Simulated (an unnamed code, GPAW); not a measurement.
## Ag chain with two Mg atoms in line: current against bias, fitted and tested on a withheld row

System: Ag chain with two Mg atoms in line, 14 Ag and 2 Mg in the cell. Cell as run: a = 9.000, b = 9.000, c = 43.128 Å, angles 90.0, 90.0, 90.0°, 16 atoms.

Method: unnamed-code plane waves; relaxation of the junction with the lead ends held; GPAW LCAO, PAW setups; Landauer transmission from Green's functions with principal layers (ASE), zero bias (GPAW 26.7.0). Settings shared by all rows: DZP basis, PBE, grid spacing 0.2 Å, smearing width 0.1 eV, energies (-2, 2, 0.025) eV, broadening 0.0001 eV, 1×1×2 SCF mesh, 11 k-points along the leads, period 10.64 Å, temperature 300 K. The currents use the zero-bias T(E) throughout, which holds only while the bias is small against the distance to the nearest feature.

Current through one cell, from the zero-bias transmission. not self-consistent under bias; the bias window is split evenly.

Computed values, one withheld:

| bias (V) | current (μA) |
| --- | --- |
| 0.1 | 7.4 |
| 0.2 | 14.8 |
| 0.5 | 36.9 |
| 1 | 73.1 |
| 1.5 | ? |
| 2 | 142.6 |

Q: Fit the rows given and predict the current at bias = 1.5 V.

**Law.** With a transmission fixed at zero bias and a window split evenly, the current is odd in the bias: the first term is the conductance and the next ones follow the change of the transmission across the window. In symbols, I = c1 V + c3 V³ + c5 V⁵, with current in μA.

**Fit.** Least squares on 5 rows gives c1 = 74.05, c3 = -1.0367 and c5 = 0.087329.

| bias (V) | computed | fit | computed − fit |
| --- | --- | --- | --- |
| 0.1 | 7.4 | 7.40 | 0.00 |
| 0.2 | 14.8 | 14.80 | 0.00 |
| 0.5 | 36.9 | 36.90 | 0.00 |
| 1 | 73.1 | 73.10 | 0.00 |
| 2 | 142.6 | 142.60 | 0.00 |

In this fit the linear term is a conductance of 0.956 G₀ (G₀ = 77.48 μS).

**Prediction.** At bias = 1.5 V the law predicts 108.24 μA. The computed value is 108.4 μA, 0.16 above the prediction (0.1 % of it). The row lies between fitted rows, so this is an interpolation.

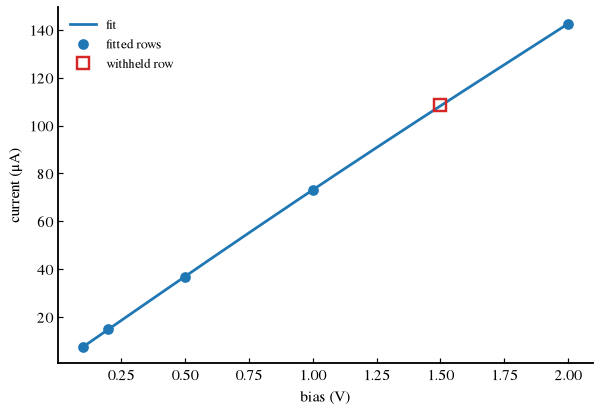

The rows, the fitted law and the withheld row.

The run (GPAW, transmission, PBE, LCAO, MgAg7, 16 atoms, k-mesh 1×1×2, basis dzp, transverse mesh 1×1) took 2 min on 1 thread of Arm Neoverse V1, shared host.

[Hosts, paths, dates, database ids (printed as entryN), source tags and the programs' standing remarks are cut or masked in the printed files.]
